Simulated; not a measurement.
# SnC2: one candidate of a structure search, part 2 of 4

The task: take a trial cell of SnC2 to zero force and stress.

DFT PBE, scalar-relativistic, plane waves, PAW.

## 3. A loose first relaxation

Input file input.yaml:

```yaml
crystal:
  lattice:
    - [-1.98579345, 1.98579345, 4.78881662]
    - [1.98579345, -1.98579345, 4.78881662]
    - [1.98579345, 1.98579345, -4.78881662]
  atoms:
    - { symbol: Sn, position: [0.0, 0.0, 0.0] }
    - { symbol: Sn, position: [0.75, 0.25, 0.5] }
    - { symbol: C, position: [0.78721123, 0.78721123, 0.0] }
    - { symbol: C, position: [0.53721123, 0.03721123, 0.5] }
    - { symbol: C, position: [0.96278877, 0.46278877, 0.5] }
    - { symbol: C, position: [0.21278877, 0.21278877, 0.0] }
basis:
  ecutwfc: 420
kpoints:
  mp_grid: { grid: [6, 6, 6] }
hamiltonian:
  xc: pbe
scf:
  occupations: { method: gaussian, width: 0.1 }
  lower_state_search: "off"
output:
  forces: true
  stress: true
  eigenvalues: true
relax:
  adjacent_minimum: "off"
  f_tol: 0.04
  max_steps: 70
  cell: { stress_tol: 0.4 }
```

Command:

```sh
$ dft run input.yaml --threads 1 --pin off --max-ram 2560MiB --backend cpu --events-out ev --progress --plain --runs-dir out
```

Standard output:

```text
Warning: RAYON_NUM_THREADS=1 ignored (pool sized by the plan → 1); use --threads N
Engine: dft, aarch64-unknown-linux-gnu
Pseudopotentials: kind: paw
Pseudopotential: Sn, paw, valence charge 14, recommended cutoff 420 eV (normal), Sn.paw
Pseudopotential: C, paw, valence charge 4, recommended cutoff 420 eV (normal), C.paw
Functional definition: PBE
  parameter kappa = 0.804
  parameter beta = 0.06672455060314922
  exchange = pbe_x(kappa = kappa, mu = beta*pi^2/3)
  correlation = pbe_c(beta = beta)
Crystal: 6 atoms, lattice volume = 75.536 Å³
Basis set: ecut = 420 eV, 1493 PW (Γ), exchange–correlation on 80×80×80 points (8 copies of the dense FFT grid, shifted against one another)
Bands: 28, of which v1, the nominal top of the filled ones, is band 22 counted from 1 (21 counted from 0)
Symmetry: 16 space group operations
Space group: I41/amd (ITA 141), of the structure as read, at distance tolerance 4.2e-5 Å
k-points: 30 of 216
Non-local potential: Sn, projectors of the file, l = 0: 2, l = 1: 2, l = 2: 2, l = 3: 2
Non-local potential: C, projectors of the file, l = 0: 2, l = 1: 2, l = 2: 1
PAW form: soft (Blöchl's): semilocal exchange-correlation on the pseudo side does not see the compensation charge
PAW one-centre angular grid: Sn, 590 points (default); XC on 64 Gauss nodes
PAW one-centre angular grid: C, 110 points (default); XC on 64 Gauss nodes
Initial density: superposition of atomic densities (neutral atoms: chi_scale 0, normalization atom), corrected by the library's trained network
Initial wavefunctions: pseudopotential atomic-orbital guess
Functional: x = pbe(κ = 0.804, μ = 0.2195149727645171), c = pbe(β = 0.06672455060314922)
SCF iter   1: F=—  HF=-13030.995970 eV  |F-HF|=—  |Δ(HF+E_count)|=         —  Δρ=3.70e-3  dr2=6.19e-3  ethr=1.77e-3  ⟨swp⟩=8.2  Hψ=4277  notcnv=0
preconditioner: auto → Kerker (q_TF=auto, 2.493 Å⁻¹)  [metal: Δε(μ)=0.032 eV  Ē_g=15.901 eV  σ=0.100 eV  W_gap=0.18  n_scr=14 (ndim 8)  ℏωp=28.3 eV  f_vac=0.000  D(μ)=4.59/eV (n_scr^D=36)]
SCF iter   2: F=—  HF=-13030.998008 eV  |F-HF|=—  |Δ(HF+E_count)|=   2.04e-3  Δρ=2.12e-3  dr2=2.40e-3  ethr=1.41e-5  ⟨swp⟩=2.9  Hψ=1854  notcnv=0
SCF iter   3: F=—  HF=-13030.998366 eV  |F-HF|=—  |Δ(HF+E_count)|=   3.58e-4  Δρ=4.95e-4  dr2=1.70e-4  ethr=5.46e-6  ⟨swp⟩=3.0  Hψ=1595  notcnv=0
SCF iter   4: F=—  HF=-13030.998385 eV  |F-HF|=—  |Δ(HF+E_count)|=   1.83e-5  Δρ=1.94e-4  dr2=3.99e-5  ethr=3.87e-7  ⟨swp⟩=2.0  Hψ=1475  notcnv=0
SCF iter   5: F=—  HF=-13030.998393 eV  |F-HF|=—  |Δ(HF+E_count)|=   8.50e-6  Δρ=9.21e-5  dr2=1.12e-5  ethr=9.06e-8  ⟨swp⟩=2.3  Hψ=1398  notcnv=0
SCF iter   6: F=—  HF=-13030.998399 eV  |F-HF|=—  |Δ(HF+E_count)|=   5.95e-6  Δρ=2.26e-5  dr2=6.98e-7  ethr=2.54e-8  ⟨swp⟩=2.0  Hψ=1163  notcnv=0
SCF iter   7: F=-13030.998400 eV  HF=-13030.998400 eV  |F-HF|=1.60e-8  |Δ(HF+E_count)|=   4.42e-7  Δρ=5.97e-6  dr2=3.28e-8  ethr=2.27e-10  ⟨swp⟩=7.9  Hψ=4215  notcnv=0
SCF 1 converged in 7 iterations: F = -13030.998400 eV  dr2 = 3.28e-8
relax step   1: F+E_penalty+E_count = -13030.99839969 eV  Δ(F+E_penalty+E_count) = +0.000e0 eV  max|allowed force component| = 1.628e0 eV/Å  Δτ_max = 0.0000 Å  P = +60.081 GPa  Ω = 75.536 Å³  (7 SCF iters, dr2 threshold 1.00e-7 eV, accepted)
Crystal: 6 atoms, lattice volume = 86.917 Å³
Basis set: ecut = 420 eV, 1677 PW (Γ), exchange–correlation on 80×80×80 points (8 copies of the dense FFT grid, shifted against one another)
Initial density: handed on by an earlier stage of this run
Initial wavefunctions: those handed on with the density
iter 1 solved again at ethr=9.62e-4 eV; its pass at ethr=3.10e-3 eV (dr2=4.23e-1 eV) is discarded
SCF iter   1: F=—  HF=-13034.037414 eV  |F-HF|=—  |Δ(HF+E_count)|=         —  Δρ=2.06e-2  dr2=4.34e-1  ethr=9.62e-4  ⟨swp⟩=1.0  Hψ=5562  notcnv=0
preconditioner: auto → LDOS  [metal: Δε(μ)=0.015 eV  Ē_g=15.346 eV  σ=0.100 eV  W_gap=0.08  n_scr=22 (ndim 8)  ℏωp=26.4 eV  f_vac=0.046  D(μ)=4.66/eV (n_scr^D=36)  β→1.0]
SCF iter   2: F=—  HF=-13033.892171 eV  |F-HF|=—  |Δ(HF+E_count)|=   1.45e-1  Δρ=8.39e-3  dr2=3.88e-2  ethr=9.62e-4  ⟨swp⟩=2.2  Hψ=1380  notcnv=0
SCF iter   3: F=—  HF=-13033.896858 eV  |F-HF|=—  |Δ(HF+E_count)|=   4.69e-3  Δρ=2.97e-3  dr2=9.00e-3  ethr=8.82e-5  ⟨swp⟩=2.0  Hψ=1081  notcnv=0
SCF iter   4: F=—  HF=-13033.894942 eV  |F-HF|=—  |Δ(HF+E_count)|=   1.92e-3  Δρ=6.28e-4  dr2=3.08e-4  ethr=2.05e-5  ⟨swp⟩=2.0  Hψ=1207  notcnv=0
SCF iter   5: F=—  HF=-13033.894924 eV  |F-HF|=—  |Δ(HF+E_count)|=   1.82e-5  Δρ=1.08e-4  dr2=9.99e-6  ethr=7.00e-7  ⟨swp⟩=2.0  Hψ=1164  notcnv=0
SCF iter   6: F=—  HF=-13033.894929 eV  |F-HF|=—  |Δ(HF+E_count)|=   4.90e-6  Δρ=2.40e-5  dr2=6.97e-7  ethr=2.27e-8  ⟨swp⟩=2.0  Hψ=1189  notcnv=0
SCF iter   7: F=-13033.894929 eV  HF=-13033.894929 eV  |F-HF|=3.58e-8  |Δ(HF+E_count)|=   3.92e-7  Δρ=7.16e-6  dr2=4.05e-8  ethr=1.36e-9  ⟨swp⟩=7.8  Hψ=3753  notcnv=0
SCF 2 converged in 7 iterations: F = -13033.894929 eV  dr2 = 4.05e-8
relax step   2: F+E_penalty+E_count = -13033.89492916 eV  Δ(F+E_penalty+E_count) = -2.897e0 eV  max|allowed force component| = 5.687e-1 eV/Å  Δτ_max = 0.0122 Å  P = +24.347 GPa  Ω = 86.917 Å³  energy of the carried Pulay correction = -2.894e-2 eV  (7 SCF iters, dr2 threshold 6.00e-7 eV, accepted)
Crystal: 6 atoms, lattice volume = 96.961 Å³
Basis set: ecut = 420 eV, 1897 PW (Γ), exchange–correlation on 80×80×80 points (8 copies of the dense FFT grid, shifted against one another)
iter 1 solved again at ethr=4.57e-4 eV; its pass at ethr=3.10e-3 eV (dr2=2.01e-1 eV) is discarded
SCF iter   1: F=—  HF=-13034.865259 eV  |F-HF|=—  |Δ(HF+E_count)|=         —  Δρ=1.34e-2  dr2=2.05e-1  ethr=4.57e-4  ⟨swp⟩=1.0  Hψ=5539  notcnv=0
preconditioner: auto → LDOS  [metal: Δε(μ)=0.017 eV  Ē_g=14.744 eV  σ=0.100 eV  W_gap=0.10  n_scr=30 (ndim 8)  ℏωp=25.0 eV  f_vac=0.056  D(μ)=5.17/eV (n_scr^D=36)  β→1.0]
SCF iter   2: F=—  HF=-13034.797912 eV  |F-HF|=—  |Δ(HF+E_count)|=   6.73e-2  Δρ=5.56e-3  dr2=1.65e-2  ethr=4.57e-4  ⟨swp⟩=2.0  Hψ=1369  notcnv=0
SCF iter   3: F=—  HF=-13034.800977 eV  |F-HF|=—  |Δ(HF+E_count)|=   3.06e-3  Δρ=1.68e-3  dr2=3.65e-3  ethr=3.74e-5  ⟨swp⟩=2.2  Hψ=1198  notcnv=0
SCF iter   4: F=—  HF=-13034.800397 eV  |F-HF|=—  |Δ(HF+E_count)|=   5.80e-4  Δρ=4.59e-4  dr2=1.85e-4  ethr=8.30e-6  ⟨swp⟩=2.9  Hψ=1615  notcnv=0
SCF iter   5: F=—  HF=-13034.800363 eV  |F-HF|=—  |Δ(HF+E_count)|=   3.39e-5  Δρ=8.26e-5  dr2=7.95e-6  ethr=4.20e-7  ⟨swp⟩=2.0  Hψ=1502  notcnv=0
SCF iter   6: F=-13034.800365 eV  HF=-13034.800365 eV  |F-HF|=2.50e-7  |Δ(HF+E_count)|=   2.45e-6  Δρ=2.02e-5  dr2=5.87e-7  ethr=1.36e-9  ⟨swp⟩=6.3  Hψ=4374  notcnv=0
SCF 3 converged in 6 iterations: F = -13034.800365 eV  dr2 = 5.87e-7
relax step   3: F+E_penalty+E_count = -13034.80036546 eV  Δ(F+E_penalty+E_count) = -9.054e-1 eV  max|allowed force component| = 1.239e-2 eV/Å  Δτ_max = 0.0020 Å  P = +6.696 GPa  Ω = 96.961 Å³  energy of the carried Pulay correction = -5.134e-2 eV  (6 SCF iters, dr2 threshold 6.00e-7 eV, accepted)
[... from here on, the SCF cycles and remarks between the steps are left out ...]
relax step   4: F+E_penalty+E_count = -13034.93473048 eV  Δ(F+E_penalty+E_count) = -1.344e-1 eV  max|allowed force component| = 1.534e-1 eV/Å  Δτ_max = 0.0645 Å  P = -1.139 GPa  Ω = 105.241 Å³  energy of the carried Pulay correction = -6.796e-2 eV  (6 SCF iters, dr2 threshold 6.00e-7 eV, accepted)
relax step   5: F+E_penalty+E_count = -13034.94815641 eV  Δ(F+E_penalty+E_count) = -1.343e-2 eV  max|allowed force component| = 1.034e-1 eV/Å  Δτ_max = 0.0300 Å  P = -0.682 GPa  Ω = 105.221 Å³  energy of the carried Pulay correction = -6.793e-2 eV  (5 SCF iters, dr2 threshold 6.00e-7 eV, accepted)
relax step   6: F+E_penalty+E_count = -13034.95986953 eV  Δ(F+E_penalty+E_count) = -1.171e-2 eV  max|allowed force component| = 6.034e-2 eV/Å  Δτ_max = 0.0371 Å  P = -0.166 GPa  Ω = 105.161 Å³  energy of the carried Pulay correction = -6.781e-2 eV  (6 SCF iters, dr2 threshold 6.00e-7 eV, accepted)
relax step   7: F+E_penalty+E_count = -13034.98739213 eV  Δ(F+E_penalty+E_count) = -2.752e-2 eV  max|allowed force component| = 3.669e-2 eV/Å  Δτ_max = 0.1276 Å  P = -0.095 GPa  Ω = 106.176 Å³  energy of the carried Pulay correction = -6.975e-2 eV  (6 SCF iters, dr2 threshold 2.28e-7 eV, accepted)
relax step   8: F+E_penalty+E_count = -13034.98614347 eV  Δ(F+E_penalty+E_count) = +1.249e-3 eV  max|allowed force component| = 6.211e-2 eV/Å  Δτ_max = 0.0384 Å  P = -0.153 GPa  Ω = 106.007 Å³  energy of the carried Pulay correction = -6.943e-2 eV  (5 SCF iters, dr2 threshold 6.00e-7 eV, rejected (line search))
relax step   9: F+E_penalty+E_count = -13034.98714597 eV  Δ(F+E_penalty+E_count) = +2.462e-4 eV  max|allowed force component| = 1.032e-1 eV/Å  Δτ_max = 0.0010 Å  P = -0.004 GPa  Ω = 105.459 Å³  energy of the carried Pulay correction = -6.838e-2 eV  (7 SCF iters, rejected (line search))
relax step  10: F+E_penalty+E_count = -13034.98989930 eV  Δ(F+E_penalty+E_count) = -2.507e-3 eV  max|allowed force component| = 7.902e-4 eV/Å  Δτ_max = 0.0047 Å  P = +0.055 GPa  Ω = 105.822 Å³  energy of the carried Pulay correction = -6.907e-2 eV  (6 SCF iters, accepted)
relax step  11: F+E_penalty+E_count = -13035.25321461 eV  Δ(F+E_penalty+E_count) = -2.633e-1 eV  max|allowed force component| = 8.637e-3 eV/Å  Δτ_max = 0.0000 Å  P = +2.180 GPa  Ω = 105.822 Å³  stress off target by 4.13e0 GPa  SCF on the basis re-selected at this cell (its energy is not comparable with the rows above)  (6 SCF iters)
relax step  12: F+E_penalty+E_count = -13035.27901612 eV  Δ(F+E_penalty+E_count) = -2.580e-2 eV  max|allowed force component| = 1.084e-1 eV/Å  Δτ_max = 0.0179 Å  P = -0.562 GPa  Ω = 108.931 Å³  energy of the carried Pulay correction = -5.696e-3 eV  (5 SCF iters, dr2 threshold 6.00e-7 eV, accepted)
relax step  13: F+E_penalty+E_count = -13035.30779889 eV  Δ(F+E_penalty+E_count) = -2.878e-2 eV  max|allowed force component| = 5.239e-2 eV/Å  Δτ_max = 0.0772 Å  P = -0.142 GPa  Ω = 108.558 Å³  energy of the carried Pulay correction = -5.735e-3 eV  (6 SCF iters, dr2 threshold 6.00e-7 eV, accepted)
relax step  14: F+E_penalty+E_count = -13035.31085512 eV  Δ(F+E_penalty+E_count) = -3.056e-3 eV  max|allowed force component| = 2.323e-2 eV/Å  Δτ_max = 0.0040 Å  P = -0.067 GPa  Ω = 108.110 Å³  energy of the carried Pulay correction = -5.046e-3 eV  (4 SCF iters, dr2 threshold 6.00e-7 eV, accepted)
Basis set: ecut = 420 eV, 2105 PW (Γ), exchange–correlation on 96×96×96 points (8 copies of the dense FFT grid, shifted against one another)
iter 1 solved again at ethr=4.39e-7 eV; its pass at ethr=3.10e-3 eV (dr2=1.93e-4 eV) is discarded
SCF iter   1: F=—  HF=-13035.319084 eV  |F-HF|=—  |Δ(HF+E_count)|=         —  Δρ=2.44e-4  dr2=9.77e-6  ethr=4.39e-7  ⟨swp⟩=3.1  Hψ=5957  notcnv=0
preconditioner: auto → LDOS  [metal: Δε(μ)=0.032 eV  Ē_g=14.739 eV  σ=0.100 eV  W_gap=0.18  n_scr=24 (ndim 8)  ℏωp=23.7 eV  f_vac=0.095  D(μ)=3.66/eV (n_scr^D=32)  β→1.0]
SCF iter   2: F=—  HF=-13035.319134 eV  |F-HF|=—  |Δ(HF+E_count)|=   5.06e-5  Δρ=2.33e-5  dr2=2.73e-7  ethr=2.22e-8  ⟨swp⟩=2.1  Hψ=1504  notcnv=0
SCF iter   3: F=—  HF=-13035.319168 eV  |F-HF|=—  |Δ(HF+E_count)|=   3.37e-5  Δρ=9.40e-6  dr2=7.81e-8  ethr=6.21e-10  ⟨swp⟩=2.0  Hψ=1507  notcnv=0
SCF iter   4: F=—  HF=-13035.319168 eV  |F-HF|=—  |Δ(HF+E_count)|=   3.89e-8  Δρ=3.40e-6  dr2=1.12e-8  ethr=1.77e-10  ⟨swp⟩=2.1  Hψ=1206  notcnv=0
SCF iter   5: F=-13035.319168 eV  HF=-13035.319168 eV  |F-HF|=7.79e-10  |Δ(HF+E_count)|=   4.43e-9  Δρ=1.07e-6  dr2=8.42e-10  ethr=8.73e-12  ⟨swp⟩=6.7  Hψ=3395  notcnv=0
SCF 15 converged in 5 iterations: F = -13035.319168 eV  dr2 = 8.42e-10
relax step  15: F+E_penalty+E_count = -13035.31916790 eV  Δ(F+E_penalty+E_count) = -8.313e-3 eV  max|allowed force component| = 2.515e-2 eV/Å  Δτ_max = 0.0000 Å  P = -0.042 GPa  Ω = 108.110 Å³  stress off target by 3.90e-1 GPa  SCF on the basis re-selected at this cell (its energy is not comparable with the rows above)  (5 SCF iters)
basis re-selected at this cell: Δ(F+E_penalty+E_count) = -8.313e-3 eV, ΔP = +0.025 GPa vs the last step (what re-selecting the basis moved, of the pressure what is left beyond the Pulay correction that the steps carried, after the strain that the cell walked since its last selection, with what the two solves' SCF thresholds leave and, on support functions, any second-order correction that the steps lacked; it is no measure of the basis error at this ecutwfc). The dense FFT grid was sized anew with the basis: this SCF ran on 48×48×48 points, the steps before it on 45×45×45, so part of this shift can come from that change (see relax.cell in the input reference). This SCF's stress stands 3.90e-1 GPa from its target on what of the cell is left free (relax.cell.stress_tol is 4.00e-1 GPa) and its largest allowed force component is 2.52e-2 eV/Å (relax.f_tol is 4.00e-2 eV/Å): within both
SCF converged after 5 iterations
Free energy (F): -13035.319168 eV
Harris-Foulkes:  -13035.319168 eV  (|F-HF|=7.79e-10)
Internal energy: -13035.300866 eV  (E = F + TS)
E sigma→0 (E₀):  -13035.310017 eV
Entropy (-TS):   -0.018302 eV (-3.050 meV/atom)
Fermi energy:    6.153862 eV
--- Per-component energies (eV) ---
  E_band       = -281.820155
  E_kinetic    = 696.415964
  E_local      = -2945.270095  (includes V_loc(G=0)·N_el)
  E_nonlocal   = 51.492551
  E_hartree    = 1539.485722
  E_xc         = -943.606627
  E_vxc        = -413.062142  (∫ρ·V_xc dr)
  E_paw        = -8677.098931  (= ΣΔE_a)
  E_vpaw       = -750.368941  (= ΣTr[D̂ρ^β])
  E_aug_tail   = 0.000013  (compensation charges beyond the density's cutoff)
  E_ewald      = -2756.719462
  E_smearing   = -0.018302  (= −TS)
  E_closure    = 0.000000  (closes the sum)
  Σ components = -13035.319168   (vs F -13035.319168, Δ=0.00e0)
--- Forces (eV/Å), atoms counted from 1 ---
  atom   1  Sn     0.00000000     0.00000000     0.00000000
  atom   2  Sn     0.00000000     0.00000000     0.00000000
  atom   3  C      0.00000000     0.00000000    -0.02515485
  atom   4  C      0.00000000    -0.00000000    -0.02515485
  atom   5  C     -0.00000000    -0.00000000     0.02515485
  atom   6  C      0.00000000     0.00000000     0.02515485
  max |Σ_I F_I| component: 2.91e-17 eV/Å
--- Stress (GPa, compression-positive) ---
       -0.258244       0.000000      -0.000000
        0.000000      -0.258244      -0.000000
       -0.000000      -0.000000       0.390181
  P = ⅓ Tr σ = -0.0421 GPa (-0.421 kbar)
--- Band table (eV; the first three rows and the last of 30) ---
  k-point 0: bands = ["-15.0864", "-15.0710", "-15.0657", "-15.0525", "-14.9573", "-14.9573", "-14.9232", "-14.9130", "-14.9009", "-14.9009", "-7.3905", "-5.0949", "-2.9903", "-1.1955", "0.6158", "1.7767", "1.7767", "3.7038", "3.7038", "4.4158", "4.8629", "5.4809", "7.0617", "7.0617", "7.2332", "7.2332", "8.5625", "12.3003"]
  k-point 1: bands = ["-15.0853", "-15.0755", "-15.0516", "-15.0385", "-14.9558", "-14.9485", "-14.9250", "-14.9188", "-14.9058", "-14.9014", "-7.0799", "-4.9818", "-2.6728", "-2.0616", "-1.1186", "2.7603", "2.8094", "2.8840", "3.6714", "4.6051", "5.3011", "5.5678", "6.2051", "6.6409", "7.2401", "7.4744", "10.0724", "11.7040"]
  k-point 2: bands = ["-15.0845", "-15.0823", "-15.0223", "-15.0118", "-14.9491", "-14.9374", "-14.9291", "-14.9225", "-14.9179", "-14.9045", "-6.1883", "-4.6673", "-3.2677", "-3.1345", "-1.6691", "1.4182", "2.2438", "3.1506", "4.4894", "5.3801", "5.4632", "5.6784", "5.8378", "6.7904", "6.9166", "8.2476", "10.6599", "11.4179"]
  k-point 29: bands = ["-15.1212", "-15.1212", "-15.0145", "-15.0145", "-14.9729", "-14.9729", "-14.9181", "-14.9181", "-14.8849", "-14.8849", "-6.6376", "-6.6376", "-1.2674", "-1.2674", "1.4730", "1.4730", "1.4897", "1.4897", "5.1767", "5.1767", "5.2596", "5.2596", "5.3933", "5.3933", "7.4495", "7.4495", "10.9979", "10.9979"]
--- Relaxed structure (13 steps of the walk, 11 accepted, 2 SCFs on fresh bases) ---
  F+E_penalty+E_count = -13035.31916790 eV   max|allowed force component| = 2.515e-2 eV/Å   (the final SCF, on the basis selected at the relaxed cell)
  cell:  # Å, volume = 108.1097 Å³
    - [-2.1016067953536295, 2.1016067953536295, 6.119299660798748]
    - [2.1016067953536295, -2.1016067953536295, 6.119299660798748]
    - [2.1016067953536295, 2.1016067953536295, -6.119299660798748]
  atoms:
    - { symbol: Sn, position: [-2.1885617747236283e-19, -2.188561774723626e-19, 2.480199840202552e-34] }
    - { symbol: Sn, position: [0.75, 0.24999999999999997, 0.5] }
    - { symbol: C, position: [0.8236259588826153, 0.8236259588826153, 6.272702175330199e-34] }
    - { symbol: C, position: [0.5736259588826153, 0.07362595888261526, 0.5] }
    - { symbol: C, position: [0.9263740411173847, 0.42637404111738475, 0.5] }
    - { symbol: C, position: [0.17637404111738472, 0.17637404111738472, -6.90949207967864e-34] }
```

Run time: 83 s. Hardware: 1 thread of Arm Neoverse V1, shared host; peak memory 0.45 GiB.

Step by step:

| step | E - E(step 1) (eV/cell) | largest force component (eV/Å) | pressure (GPa) | volume (Å³) |
| --- | --- | --- | --- | --- |
| 1 | 0.0000 | 1.6282 | 60.08 | 75.54 |
| 2 | -2.8965 | 0.5687 | 24.35 | 86.92 |
| 3 | -3.8020 | 0.0124 | 6.70 | 96.96 |
| 4 | -3.9363 | 0.1534 | -1.14 | 105.24 |
| 5 | -3.9498 | 0.1034 | -0.68 | 105.22 |
| 6 | -3.9615 | 0.0603 | -0.17 | 105.16 |
| 7 | -3.9890 | 0.0367 | -0.10 | 106.18 |
| 8 | -3.9877 | 0.0621 | -0.15 | 106.01 |
| 9 | -3.9887 | 0.1032 | 0.00 | 105.46 |
| 10 | -3.9915 | 0.0008 | 0.05 | 105.82 |
| 11 | -4.2548 | 0.0086 | 2.18 | 105.82 |
| 12 | -4.2806 | 0.1084 | -0.56 | 108.93 |
| 13 | -4.3094 | 0.0524 | -0.14 | 108.56 |
| 14 | -4.3125 | 0.0232 | -0.07 | 108.11 |
| 15 | -4.3208 | 0.0252 | -0.04 | 108.11 |

Step 1 is the start. Steps 11, 15 each repeat the geometry before them on a plane-wave basis chosen anew, so the energy can jump there without any move. Steps 8, 9 were tried and not accepted.

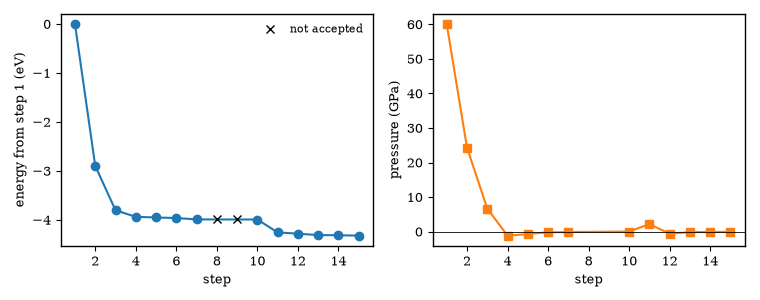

Energy and pressure along the relaxation.

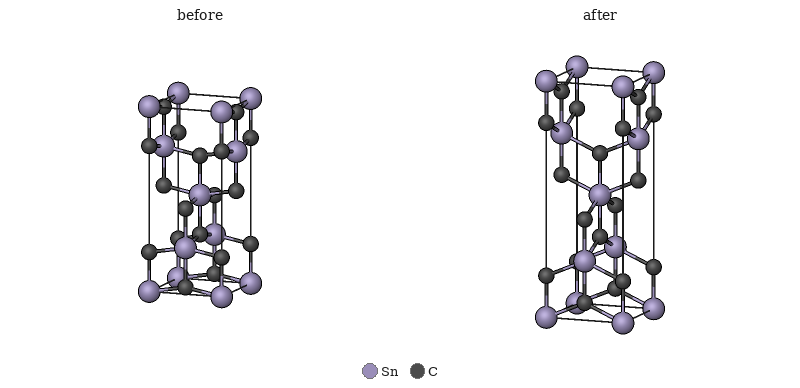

The structure before (left) and after (right) the relaxation, drawn at the same scale.

Lengths and angles in the start's conventional setting:

|  | before | after | change |
| --- | --- | --- | --- |
| a (Å) | 3.972 | 4.203 | +5.8 % |
| b (Å) | 3.972 | 4.203 | +5.8 % |
| c (Å) | 9.578 | 12.239 | +27.8 % |
| volume (Å³/atom) | 12.59 | 18.02 | +43.1 % |
| shortest distance (Å) | 2.018 | 2.159 | +7.0 % |
| space group (0.01 Å) | I4_1/amd | I4_1/amd | same |

The run keeps the 16 symmetry operations of the start, so it could not have lowered the symmetry.

[end of part 2 of 4]
